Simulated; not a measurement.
# Relaxation around Ga on the C site in C

Ga on the C site in C, a crystal with space group Fd3̄m: charge state −2, in a supercell of 128 atoms whose total spin moment was set to 1 μB. The atoms were relaxed with PBEsol.

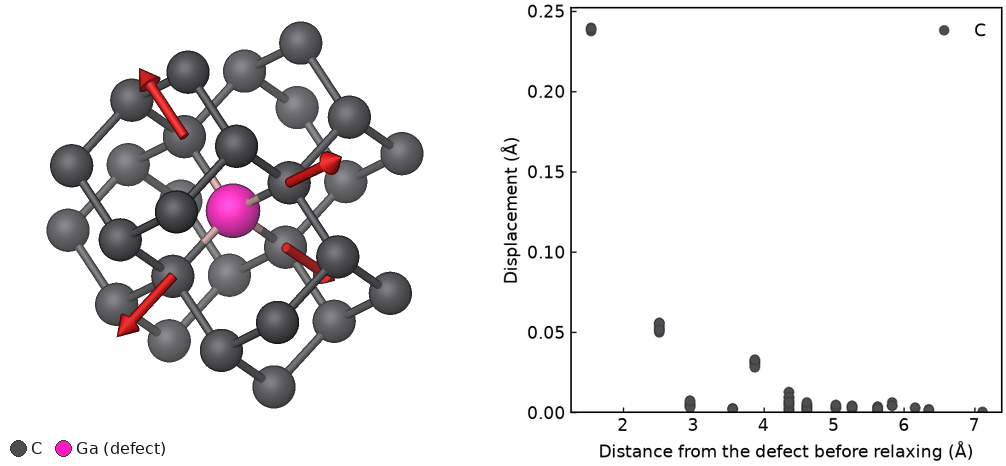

Left: the surroundings of the defect before relaxing, with arrows 6 times as long as the displacements. Right: how far each other atom moves.

The nearest neighbours of the Ga atom are four C. Their distance from it grows from 1.54 to 1.78 Å on average. The largest displacement of another atom is 0.24 Å; beyond 5.0 Å, half the shortest distance between a defect and its periodic image, no atom moves by more than 0.01 Å.

Run time: 4 min on 4 threads of Arm Neoverse V1, shared host (relaxation of atoms, PBEsol, spin-polarised, GaC127, 128 atoms, charge -2, k-mesh 1×1×1, cutoff 420 eV).
